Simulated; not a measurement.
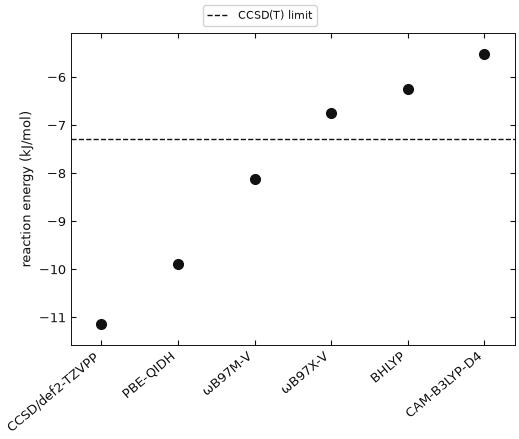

Electronic reaction energy of C₂H₈BNO (CCB(N)O) + BSnH₅O ([BH2][SnH2][OH]) → C₂H₇BO₂ (CCB(O)O) + BSnNH₆ ([BH2][SnH2][NH2]) (SMILES in brackets) at several levels (functionals in def2-TZVPP unless a basis is named), isolated molecules at PBE0-D4 triple-zeta geometries, minima by their frequencies, no zero-point or thermal terms. The line is frozen-core CCSD(T) at the basis limit (MP2 extrapolated from triple and quadruple zeta, plus CCSD(T) less MP2 in a smaller set). PBE-QIDH holds a correlation term that converges slowly with the basis, so part of the distance to the limit is basis error. No dispersion term is added to PBE-QIDH and BHLYP. The distance of CCSD/def2-TZVPP to the limit includes basis error. Core potentials past Kr. The limit lies 4.1 kJ/mol from CCSD(T)/def2-TZVPP, so the line itself is uncertain by a part of that.

**What range do the values span, the line included?**

From −11.1 kJ/mol (CCSD/def2-TZVPP) to −5.5 kJ/mol (CAM-B3LYP-D4).

**Which level comes closest to the line (CCSD(T) limit), and which misses most?**

Closest ωB97X-V (−6.7 kJ/mol), against −7.3 kJ/mol; farthest CCSD/def2-TZVPP (−11.1 kJ/mol).

Known limits of this run: outer-core shells are correlated without core-valence functions, which makes the correlated values less sure; spin-orbit coupling is left out, and with Sn it can shift these values; one conformer of each flexible molecule.
